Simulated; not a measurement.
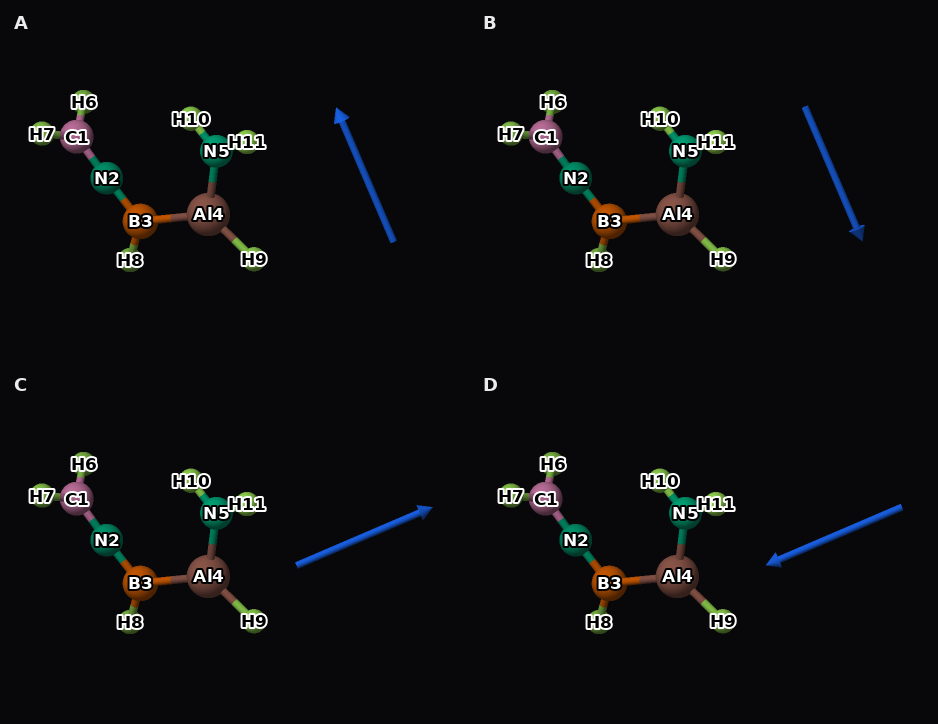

The same molecule four times, each with an arrow. The geometry was computed by an optimisation with PBE-D4/def2-SVP. No frequency run is at hand to confirm it as a minimum. Properties computed with RKS PBE-D4/def2-SVP.

> Which arrow points along the dipole moment, from the negative to the positive end?

A. The dipole moment is 2.88 D; it points from the side of H9 to the side of H6, H7 (the outermost atoms at the two ends).

The run behind this (11 atoms in its input) took 20 s on 4 threads (processor not recorded). The program was a development build.
